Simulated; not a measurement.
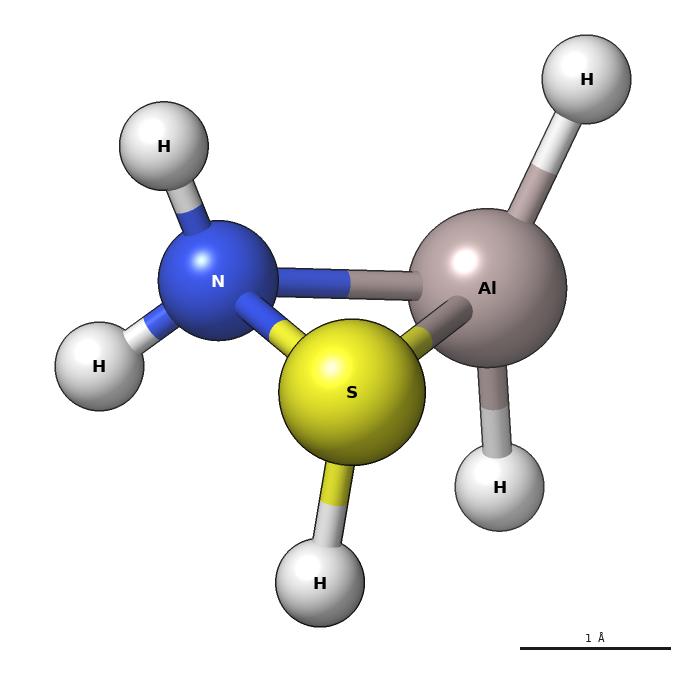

Rendered structure (ball-and-stick style). Every bond is drawn as one stick, whatever its order.

State: charge +1, singlet. The geometry was computed by an optimisation with PBE0-D4/def2-TZVP. No frequency run is at hand to confirm it as a minimum.

Which formula does it have?

Answer. AlH5NS(+), 8 atoms: 1 aluminium, 5 hydrogen, 1 nitrogen and 1 sulfur.

How many atoms are distinct by symmetry?

Answer. 8: 1 N, 1 Al, 1 S, 1 H, 1 H, 1 H, 1 H, 1 H.

Count the bonded pairs by element.

Answer. 2 Al–H, 2 N–H, 1 Al–N, 1 Al–S, 1 S–H, 1 N–S. Sticks follow a distance rule.

Run time: the PBE0-D4/def2-TZVP run behind this (8 atoms in its input) took 12 s of wall time on 2 threads of Intel Xeon Platinum 8375C. The host was shared, so the time is rough. The program was a development build.
